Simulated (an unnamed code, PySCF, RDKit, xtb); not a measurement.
# CH5InSe: which of the isomers drawn lies lowest?, part 2 of 2

A sample of isomers of CH5InSe is drawn. Aim: find which of them has the lowest free energy at 298.15 K, then its properties. The sample is small against all isomers, and the most stable one of this formula need not be in it. One structure proposed beforehand is put among the starts (marked given), to see whether the search confirms or beats it.

xtb, the unnamed code and PySCF; isolated molecules. The steps go on from the part before.

### 11 c659a at MP2/def2-TZVPP

Contents of input.yaml:

```yaml
crystal:
  periodic: [false, false, false]
  atoms:
    - {symbol: C, position_ang: [0.629390, 0.357380, -0.082647]}
    - {symbol: In, position_ang: [2.048520, -0.705739, 1.143600]}
    - {symbol: Se, position_ang: [4.503077, -0.279001, 0.698014]}
    - {symbol: H, position_ang: [-0.083856, 0.901958, 0.553569]}
    - {symbol: H, position_ang: [0.064982, -0.358944, -0.698407]}
    - {symbol: H, position_ang: [1.144908, 1.069118, -0.741454]}
    - {symbol: H, position_ang: [1.771320, -1.838341, 2.415652]}
    - {symbol: H, position_ang: [4.211641, 0.678177, -0.381420]}
basis:
  gaussian: {orbitals: def2-TZVPP}
correlation: {method: mp2, frozen_orbitals: {H: 0, Se: 9, In: 4, C: 1}}
```

Run with:

```console
$ dft run input.yaml --threads 2 --pin off --max-ram 5220MiB --events-out events.jsonl --progress --plain --runs-dir runs
```

Standard output:

```text
Warning: RAYON_NUM_THREADS=2 ignored (pool sized by the plan → 2); use --threads N
Functional definition: HF
  name "HF"
  exchange = exact_x
  correlation = 0
1370 factors; integrals over basis functions are off by at most 9.0e-4 eV
mean field evaluation 1: about -71560.0865 eV, gradient 2.8e1 eV
mean field evaluation 2: about -71560.1477 eV, gradient 2.8e1 eV
mean field evaluation 4: about -71562.5012 eV, gradient 2.7e0 eV
mean field evaluation 8: about -71562.5395 eV, gradient 1.9e-1 eV
mean field -71562.53972009 eV, -2629.8748278815 hartree, gradient 4.1e-6 eV, S^2 0.000000; 0 other end points of the search recorded, 0 dependent functions left out
14 core orbitals not correlated: weight in the atoms' cores, before any rotation towards them, 1.000 or more for the frozen orbitals, at most 0.000 for the correlated occupied ones
reference -71562.53972009 eV, -2629.8748278815 hartree; 19, 19 occupied and 166, 166 virtual orbitals, 1370 factors
second order -20.35825335 eV of doubles, -0.00000000 eV of singles
Total energy: -71582.89797344 eV, -2630.6229798930 hartree
```

It took 3.9 s on 2 threads of Intel Xeon Platinum 8375C at 2.90GHz (Ice Lake), shared host.

### 12 c161a at CCSD(T)/def2-SVP

Contents of input.yaml:

```yaml
crystal:
  periodic: [false, false, false]
  atoms:
    - {symbol: C, position_ang: [-0.753427, 1.201069, -0.526962]}
    - {symbol: In, position_ang: [0.912206, -1.544164, 0.708613]}
    - {symbol: Se, position_ang: [-1.190009, -0.178491, 0.799303]}
    - {symbol: H, position_ang: [-0.788569, 2.182236, -0.036196]}
    - {symbol: H, position_ang: [0.245222, 1.043326, -0.953944]}
    - {symbol: H, position_ang: [-1.502078, 1.165460, -1.328814]}
    - {symbol: H, position_ang: [2.090559, -0.954183, -0.407182]}
    - {symbol: H, position_ang: [0.986105, -2.915244, 1.745182]}
basis:
  gaussian:
    orbitals: def2-SVP
correlation:
  method: ccsd_t
  frozen_orbitals: {H: 0, Se: 9, In: 4, C: 1}
```

Run with:

```console
$ dft run input.yaml --threads 2 --pin off --max-ram 5220MiB --events-out events.jsonl --progress --plain --runs-dir runs
```

Standard output (excerpt; [...] marks lines left out):

```text
Warning: RAYON_NUM_THREADS=2 ignored (pool sized by the plan → 2); use --threads N
[... 2 set-up lines as earlier in the session ...]
[...]
1053 factors; integrals over basis functions are off by at most 9.1e-4 eV
[...]
mean field -71552.58512108 eV, -2629.5090031154 hartree, gradient 3.8e-6 eV, S^2 0.000000; 0 other end points of the search recorded, 0 dependent functions left out
14 core orbitals not correlated: weight in the atoms' cores, before any rotation towards them, 1.000 or more for the frozen orbitals, at most 0.000 for the correlated occupied ones
reference -71552.58512108 eV, -2629.5090031154 hartree; 19, 19 occupied and 64, 64 virtual orbitals, 1053 factors
second order -12.90461173 eV of doubles, -0.00000000 eV of singles
cycle   1  -13.36404367 eV  change   -4.6e-1 eV  update   8.8e-2
[...]
cycle   9  -13.84404326 eV  change    2.3e-6 eV  update   2.5e-5
perturbative correction -0.40565838 eV, -0.0149076706 hartree
Total energy: -71566.83482272 eV, -2630.0326699920 hartree
```

Wall time 10 s (2 threads of Intel Xeon Platinum 8375C at 2.90GHz (Ice Lake), shared host).

### 13 The ranking

Energies in kcal/mol from c659a; G adds the thermal terms to the CCSD(T)/def2-SVP + MP2/def2-TZVPP - MP2/def2-SVP energy. The columns left of the relaxed level are at the tight-binding geometries.

| label | SMILES | spin | GFN2-xTB | HF/STO-3G | r2SCAN-D4/def2-SVP | PBE0-D4/def2-SVP | HF/def2-SVP | MP2/def2-SVP | CCSD(T)/def2-SVP + MP2/def2-TZVPP - MP2/def2-SVP | G | share at equilibrium | T1 |
| --- | --- | --- | --- | --- | --- | --- | --- | --- | --- | --- | --- | --- |
| c659a | [CH3][InH][SeH] | singlet | 0.0 | 0.0 | 0.0 | 0.0 | 0.0 | 0.0 | 0.0 | 0.0 | 100.0 % | 0.009 |
| c161a | C[Se][InH2] | singlet | 1.9 | 8.7 | 9.5 | 8.6 | 9.4 | 10.6 | 10.2 | 11.5 | < 0.1 % | 0.010 |

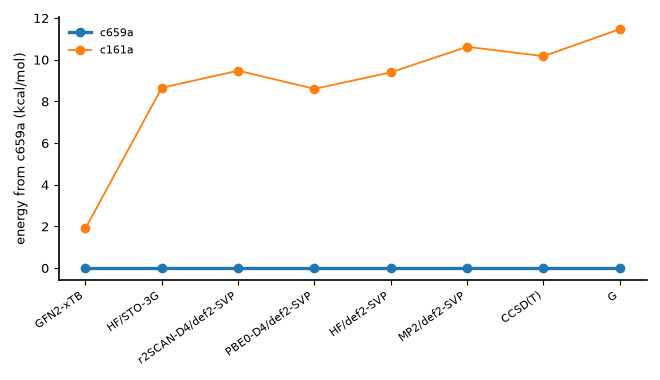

The finalists at each level, measured from c659a.

Lowest found: c659a, `[CH3][InH][SeH]`, a singlet of point group C1. Bond lengths: C1–In2 2.156 Å, In2–Se3 2.531 Å, C1–H4 1.100 Å, C1–H5 1.100 Å, C1–H6 1.098 Å, In2–H7 1.726 Å, Se3–H8 1.472 Å. Angles: C1–In2–Se3 117.1°, C1–In2–H7 129.6°, Se3–In2–H7 113.3°, In2–C1–H4 110.0°, In2–C1–H5 109.6°, In2–C1–H6 110.6°, In2–Se3–H8 92.7°, H4–C1–H5 108.3°, H4–C1–H6 109.3°, H5–C1–H6 109.1°.

```xyz
8

C     0.6294    0.3574   -0.0826
In    2.0485   -0.7057    1.1436
Se    4.5031   -0.2790    0.6980
H    -0.0839    0.9020    0.5536
H     0.0650   -0.3589   -0.6984
H     1.1449    1.0691   -0.7415
H     1.7713   -1.8383    2.4157
H     4.2116    0.6782   -0.3814
```

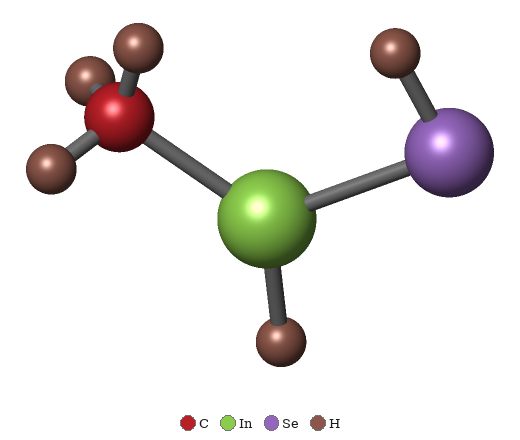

The lowest structure found, seen from a chosen angle (carbon red, indium green, selenium purple, hydrogen brown).

### 14 Density, orbitals and dipole (PBE0/def2-TZVPD)

Contents of input.yaml:

```yaml
crystal:
  periodic: [false, false, false]
  atoms:
    - {symbol: C, position_ang: [0.629390, 0.357380, -0.082647]}
    - {symbol: In, position_ang: [2.048520, -0.705739, 1.143600]}
    - {symbol: Se, position_ang: [4.503077, -0.279001, 0.698014]}
    - {symbol: H, position_ang: [-0.083856, 0.901958, 0.553569]}
    - {symbol: H, position_ang: [0.064982, -0.358944, -0.698407]}
    - {symbol: H, position_ang: [1.144908, 1.069118, -0.741454]}
    - {symbol: H, position_ang: [1.771320, -1.838341, 2.415652]}
    - {symbol: H, position_ang: [4.211641, 0.678177, -0.381420]}
basis:
  gaussian:
    orbitals: def2-TZVPD
magnetization:
  spin_polarized: false
  initial_magnetization: 0
hamiltonian:
  xc: pbe0
output: {forces: true, orbitals: {seedname: orbitals}}
```

Run with:

```console
$ dft run input.yaml --threads 2 --pin off --max-ram 5220MiB --events-out events.jsonl --progress --plain --runs-dir runs
```

Standard output (excerpt; [...] marks lines left out):

```text
Warning: RAYON_NUM_THREADS=2 ignored (pool sized by the plan → 2); use --threads N
[... 2 set-up lines as earlier in the session ...]
[...]
1395 factors; their error is unknown
[...]
mean field -71634.13711411 eV, -2632.5059835814 hartree, gradient 3.6e-5 eV, S^2 0.000000; 0 other end points of the search recorded, 0 dependent functions left out
[...]
reference -71634.13716358 eV, -2632.5059853994 hartree; 33, 33 occupied and 162, 162 virtual orbitals, 1395 factors
Total energy: -71634.13716358 eV, -2632.5059853994 hartree
Atom 0 at     0.629390     0.357380    -0.082647 Å, force    -0.102392     0.077616    -0.089859 eV/Å
Atom 1 at     2.048520    -0.705739     1.143600 Å, force    -0.005638     0.042736    -0.048370 eV/Å
Atom 2 at     4.503077    -0.279001     0.698014 Å, force    -0.111533     0.018122    -0.021090 eV/Å
Atom 3 at    -0.083856     0.901958     0.553569 Å, force     0.184068    -0.147877    -0.167898 eV/Å
Atom 4 at     0.064982    -0.358944    -0.698407 Å, force     0.142683     0.187973     0.164548 eV/Å
Atom 5 at     1.144908     1.069118    -0.741454 Å, force    -0.134917    -0.196584     0.183299 eV/Å
Atom 6 at     1.771320    -1.838341     2.415652 Å, force     0.013682     0.057359    -0.064338 eV/Å
Atom 7 at     4.211641     0.678177    -0.381420 Å, force     0.014047    -0.039344     0.043707 eV/Å
Dipole moment:    -0.451145     0.075720    -0.092569 e Å
```

Run time: 6.3 s. Hardware: 2 threads of Intel Xeon Platinum 8375C at 2.90GHz (Ice Lake), shared host; peak memory 0.59 GiB.

### 15 Frequencies after a tight-binding relaxation (GFN2-xTB)

Contents of start.xyz:

```xyz
8
c659a
C      0.629390     0.357380    -0.082647
In     2.048520    -0.705739     1.143600
Se     4.503077    -0.279001     0.698014
H     -0.083856     0.901958     0.553569
H      0.064982    -0.358944    -0.698407
H      1.144908     1.069118    -0.741454
H      1.771320    -1.838341     2.415652
H      4.211641     0.678177    -0.381420
```

Run with:

```console
$ xtb start.xyz --gfn 2 --ohess tight
```

Standard output (excerpt; [...] marks lines left out):

```text
* xtb version 6.7.1
[...]
          :  # basis functions                  29          :
[...]
          :  # electrons                        18          :
[...]
          :  Hamiltonian                  GFN2-xTB          :
[...]
          :  net charge                          0          :
          :  unpaired electrons                  0          :
[...]
   *** convergence criteria satisfied after 12 iterations ***
[...]
   *** GEOMETRY OPTIMIZATION CONVERGED AFTER 8 ITERATIONS ***
[...]
   *** convergence criteria satisfied after 3 iterations ***
[...]
         ::                     SUMMARY                     ::
         :::::::::::::::::::::::::::::::::::::::::::::::::::::
         :: total energy              -9.072402763082 Eh    ::
         :: gradient norm              0.000178869852 Eh/a0 ::
         :: HOMO-LUMO gap              3.103771834876 eV    ::
         ::.................................................::
         :: SCC energy                -9.139805034565 Eh    ::
         :: -> isotropic ES            0.012005120987 Eh    ::
         :: -> anisotropic ES         -0.000310537241 Eh    ::
         :: -> anisotropic XC          0.002956305497 Eh    ::
         :: -> dispersion             -0.003814025333 Eh    ::
         :: repulsion energy           0.067402271483 Eh    ::
         :: add. restraining           0.000000000000 Eh    ::
         :: total charge               0.000000000000 e     ::
         :::::::::::::::::::::::::::::::::::::::::::::::::::::
[...]
         9        2.0000           -0.3843416             -10.4585 (HOMO)
        10                         -0.2702801              -7.3547 (LUMO)
[...]
     #   Z          covCN         q      C6AA      α(0)
     1   6 C        3.620    -0.163    24.182     7.090
     2  49 In       2.603     0.174   276.600    31.507
     3  34 Se       1.783    -0.297   245.833    27.322
     4   1 H        0.925     0.066     2.134     2.284
     5   1 H        0.925     0.065     2.140     2.288
     6   1 H        0.925     0.070     2.083     2.257
     7   1 H        0.896    -0.082     4.979     3.492
     8   1 H        0.925     0.167     1.281     1.770
[...]
          | TOTAL ENERGY               -9.072402763082 Eh   |
          | TOTAL ENTHALPY             -9.019077485534 Eh   |
          | TOTAL FREE ENERGY          -9.060443387507 Eh   |
          | GRADIENT NORM               0.000178875675 Eh/α |
[...]
```

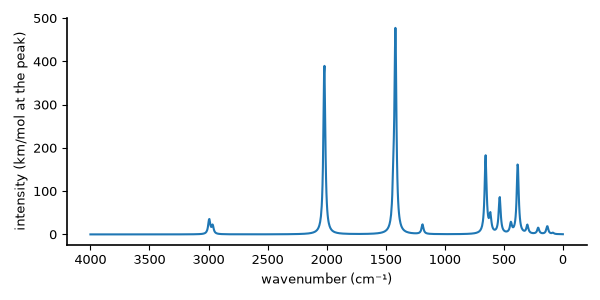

Harmonic infrared spectrum, unscaled, lines broadened by 10 cm⁻¹.

### 16 Electronic excitations (TD-PBE0/def2-SVPD)

An in-house driver calls PySCF's response routines at TD-PBE0/def2-SVPD; it has no typed input.

Standard output:

```text
coarse grid: 32960 points
cycle   1  E = -2630.4822530584  dE = -2.075e+01  |g| = 2.400e+00  |ddm| = 1.373e+01
cycle   2  E = -2587.1428613227  dE =  4.334e+01  |g| = 8.227e+00  |ddm| = 1.622e+01
cycle   3  E = -2632.0106298336  dE = -4.487e+01  |g| = 7.591e-01  |ddm| = 1.456e+01
cycle   4  E = -2632.0380326963  dE = -2.740e-02  |g| = 6.661e-01  |ddm| = 2.207e+00
cycle   5  E = -2632.1611263352  dE = -1.231e-01  |g| = 8.578e-02  |ddm| = 9.159e-01
cycle   6  E = -2632.1627847119  dE = -1.658e-03  |g| = 4.847e-02  |ddm| = 1.770e-01
cycle   7  E = -2632.1634551178  dE = -6.704e-04  |g| = 1.222e-02  |ddm| = 6.562e-02
cycle   8  E = -2632.1634939005  dE = -3.878e-05  |g| = 1.681e-03  |ddm| = 1.667e-02
cycle   9  E = -2632.1634946573  dE = -7.569e-07  |g| = 5.534e-04  |ddm| = 3.474e-03
final grid: 65192 points
cycle  10  E = -2632.1634992624  dE = -5.360e-08  |g| = 4.944e-04  |ddm| = 2.162e-03
cycle  11  E = -2632.1634992694  dE = -7.044e-09  |g| = 4.819e-04  |ddm| = 1.411e-03
cycle  12  E = -2632.1634993501  dE = -8.067e-08  |g| = 3.976e-05  |ddm| = 7.022e-04
cycle  13  E = -2632.1634993504  dE = -3.010e-10  |g| = 5.747e-06  |ddm| = 5.525e-05
converged SCF energy = -2632.1634993504

Static polarisability (au): isotropic 83.996, principal 64.089 82.372 105.527

Singlet excitations
state   eV       nm        f      main configurations
  1   4.6119    268.8   0.04390   H->L 0.94
  2   4.9627    249.8   0.00001   H-1->L 0.99
  3   5.0900    243.6   0.04732   H->L+1 0.95
  4   5.4030    229.5   0.00036   H-2->L 0.96
  5   5.5592    223.0   0.02066   H->L+2 0.86
  6   6.2634    198.0   0.29962   H-1->L+1 0.75, H-1->L+2 0.20
  7   6.2731    197.6   0.00295   H->L+3 0.92
  8   6.6048    187.7   0.07930   H-1->L+2 0.57, H-1->L+3 0.19, H-1->L+1 0.13

Triplet excitations (Tamm-Dancoff, eV): 3.9559 4.6151 4.8185
```

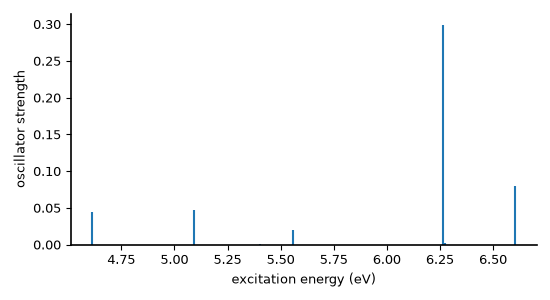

Vertical excitations as sticks.

The roots found:

| excited state | energy (eV) | strength |
| --- | --- | --- |
| 1 | 4.612 | 0.0439 |
| 2 | 4.963 | 0.0000 |
| 3 | 5.090 | 0.0473 |
| 4 | 5.403 | 0.0004 |
| 5 | 5.559 | 0.0207 |
| 6 | 6.263 | 0.2996 |
| 7 | 6.273 | 0.0029 |
| 8 | 6.605 | 0.0793 |

### 17 The cation at the same geometry (PBE0/def2-TZVPD)

input.yaml, as its differences from that of step 14:

```diff
@@ -14,7 +14,7 @@
     orbitals: def2-TZVPD
+total_charge: 1
 magnetization:
-  spin_polarized: false
-  initial_magnetization: 0
+  spin_polarized: true
+  initial_magnetization: 1
 hamiltonian:
   xc: pbe0
-output: {forces: true, orbitals: {seedname: orbitals}}
```

Run with:

```console
$ dft run input.yaml --threads 2 --pin off --max-ram 5220MiB --events-out events.jsonl --progress --plain --runs-dir runs
```

Standard output:

```text
Warning: RAYON_NUM_THREADS=2 ignored (pool sized by the plan → 2); use --threads N
[... 2 set-up lines as earlier in the session ...]
  parameter a = 0.25
  parameter kappa = 0.804
  parameter beta = 0.06672455060314922
  exchange = (1 - a)*pbe_x(kappa = kappa, mu = beta*pi^2/3) + a*exact_x
  correlation = pbe_c(beta = beta)
1395 factors; their error is unknown
mean field evaluation 1: about -71612.7582 eV, gradient 5.0e1 eV
mean field evaluation 2: about -71576.6301 eV, gradient 7.8e1 eV
mean field evaluation 4: about -71624.6440 eV, gradient 7.4e0 eV
mean field evaluation 8: about -71624.8598 eV, gradient 1.7e-1 eV
mean field evaluation 16: about -71625.1756 eV, gradient 7.4e-4 eV
mean field evaluation 32: about -71624.6969 eV, gradient 6.2e0 eV
mean field -71625.17558405 eV, -2632.1766534260 hartree, gradient 4.9e-6 eV, S^2 0.754410; 5 other end points of the search recorded, 0 dependent functions left out
reference -71625.17562050 eV, -2632.1766547654 hartree; 33, 32 occupied and 162, 163 virtual orbitals, 1395 factors
Total energy: -71625.17562050 eV, -2632.1766547654 hartree
```

Run time: 19 s. Hardware: 2 threads of Intel Xeon Platinum 8375C at 2.90GHz (Ice Lake), shared host; peak memory 0.79 GiB.

Difference from the parent: 8.96 eV.

### 18 The anion at the same geometry (PBE0/def2-TZVPD)

input.yaml, as its differences from that of step 17:

```diff
@@ -12,9 +12,6 @@
 basis:
-  gaussian:
-    orbitals: def2-TZVPD
-total_charge: 1
-magnetization:
-  spin_polarized: true
-  initial_magnetization: 1
-hamiltonian:
-  xc: pbe0
+  gaussian: {orbitals: def2-TZVPD}
+magnetization: {spin_polarized: true, initial_magnetization: 1}
+total_charge: -1
+scf: {lower_state_search: "off"}
+hamiltonian: {xc: pbe0}
```

Run with:

```console
$ dft run input.yaml --threads 2 --pin off --max-ram 5220MiB --events-out events.jsonl --progress --plain --runs-dir runs
```

Standard output (excerpt; [...] marks lines left out):

```text
Warning: RAYON_NUM_THREADS=2 ignored (pool sized by the plan → 2); use --threads N
[... 2 set-up lines as earlier in the session ...]
[...]
1395 factors; their error is unknown
[...]
mean field -71634.13516243 eV, -2632.5059118585 hartree, gradient 1.5e-6 eV, S^2 0.754018; 0 other end points of the search recorded, 0 dependent functions left out
reference -71634.13521145 eV, -2632.5059136599 hartree; 34, 33 occupied and 161, 162 virtual orbitals, 1395 factors
Total energy: -71634.13521145 eV, -2632.5059136599 hartree
Checks for a lower state left out: stability, starts, cluster_reference, orbital_swaps, neighbouring_geometries, increment
```

It took 8.7 s on 2 threads of Intel Xeon Platinum 8375C at 2.90GHz (Ice Lake), shared host; peak memory 0.76 GiB.

Parent less the species with the added electron: 0.00 eV. The extra electron isn't bound at this geometry, so the number measures the basis, not the molecule.

### 19 The triplet at the same geometry (PBE0/def2-TZVPD)

input.yaml, as its differences from that of step 18:

```diff
@@ -1 +1,4 @@
+basis:
+  gaussian:
+    orbitals: def2-TZVPD
 crystal:
@@ -11,7 +14,6 @@
     - {symbol: H, position_ang: [4.211641, 0.678177, -0.381420]}
-basis:
-  gaussian: {orbitals: def2-TZVPD}
-magnetization: {spin_polarized: true, initial_magnetization: 1}
-total_charge: -1
-scf: {lower_state_search: "off"}
-hamiltonian: {xc: pbe0}
+magnetization:
+  spin_polarized: true
+  initial_magnetization: 2
+hamiltonian:
+  xc: pbe0
```

Run with:

```console
$ dft run input.yaml --threads 2 --pin off --max-ram 5220MiB --events-out events.jsonl --progress --plain --runs-dir runs
```

Standard output (excerpt; [...] marks lines left out):

```text
Warning: RAYON_NUM_THREADS=2 ignored (pool sized by the plan → 2); use --threads N
[... 7 set-up lines as earlier in the session ...]
1395 factors; their error is unknown
mean field evaluation 1: about -71619.7085 eV, gradient 4.2e1 eV
mean field evaluation 2: about -71588.0422 eV, gradient 7.2e1 eV
mean field evaluation 4: about -71629.3617 eV, gradient 6.1e0 eV
mean field evaluation 8: about -71629.5600 eV, gradient 2.4e-1 eV
mean field evaluation 16: about -71629.8789 eV, gradient 5.7e-3 eV
mean field evaluation 32: about -71629.8789 eV, gradient 1.7e-4 eV
mean field evaluation 64: about -71629.8548 eV, gradient 9.7e-1 eV
mean field -71629.87892145 eV, -2632.3494978875 hartree, gradient 8.4e-6 eV, S^2 2.010427; 9 other end points of the search recorded, 0 dependent functions left out
reference -71629.87897162 eV, -2632.3494997312 hartree; 34, 32 occupied and 161, 163 virtual orbitals, 1395 factors
Total energy: -71629.87897162 eV, -2632.3494997312 hartree
```

Run time: 39 s. Hardware: 2 threads of Intel Xeon Platinum 8375C at 2.90GHz (Ice Lake), shared host; peak memory 1.1 GiB.

It lies 4.26 eV above the singlet.

### 20 Summary of results

What follows sums up all 2 parts.

```
                                                   quantity                                                                  value
                                     lowest structure found                                           [CH3][InH][SeH], singlet, C1
                                              next finalist                        C[Se][InH2], singlet, 11.5 kcal/mol higher in G
                  share at equilibrium, among the finalists                                                                100.0 %
                                                     funnel  4 starts, 4 minima at GFN2-xTB, 5 screening runs, 3 relaxed, 2 ranked
harmonic wavenumbers, lowest and highest (PBE0-D4/def2-SVP)                                                        9 and 3195 cm⁻¹
                        rotational constants, same geometry                                          0.3141, 0.04495, 0.03962 cm⁻¹
                            dipole moment (PBE0/def2-TZVPD)                                                                 2.24 D
                              HOMO energy (PBE0/def2-TZVPD)                                                               -6.91 eV
                              LUMO energy (PBE0/def2-TZVPD)                                                               -1.41 eV
                            HOMO–LUMO gap (PBE0/def2-TZVPD)                                                                5.50 eV
                      lowest excitation (TD-PBE0/def2-SVPD)                                                    4.61 eV (f = 0.044)
               strongest of the states computed, same level                                                    6.26 eV (f = 0.300)
        lowest triplet excitation, same level, Tamm-Dancoff                                                                3.96 eV
                                 vertical ionisation energy                                                                8.96 eV
                                 vertical electron affinity                      0.00 eV (unbound: the value depends on the basis)
                              vertical triplet less singlet                                                               +4.26 eV
```

In words: `[CH3][InH][SeH]` comes out lowest. Among the finalists first place is clear (11.5 kcal/mol); structures outside the list aren't covered. GFN2-xTB, HF/STO-3G, r2SCAN-D4/def2-SVP, PBE0-D4/def2-SVP, HF/def2-SVP and MP2/def2-SVP already put its bonding pattern lowest among the structures in one piece. Spin-orbit coupling, which matters for elements this heavy, is left out. The search beats the structure proposed beforehand. The search is not exhaustive (a finite list of starts, one conformer a finalist), so a lower isomer can't be ruled out. Patterns outside the rules of the enumeration were met only by chance.
